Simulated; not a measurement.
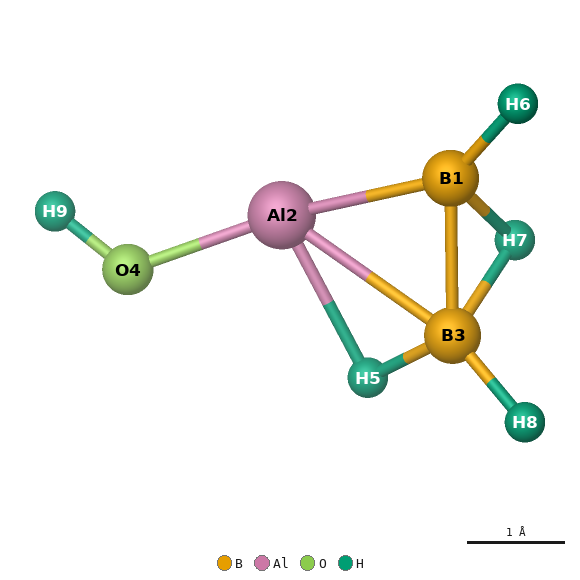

The atoms are numbered. Computed geometry: PBE-D4/def2-SVP optimisation. No frequency run is at hand to confirm it as a minimum.

List the bonds and their lengths.

```csv
bond,length (Å)
B1–Al2,1.991
B1–B3,1.652
B1–H6,1.206
B1–H7,1.381
Al2–B3,2.238
Al2–O4,1.717
Al2–H5,1.917
B3–H5,1.278
B3–H7,1.389
B3–H8,1.217
O4–H9,0.971
```

Cost: the calculation behind this (9 atoms in its input) took 36 s of wall time on 2 threads of Arm Neoverse V2. The host was shared, so the time is rough. The program was a development build.
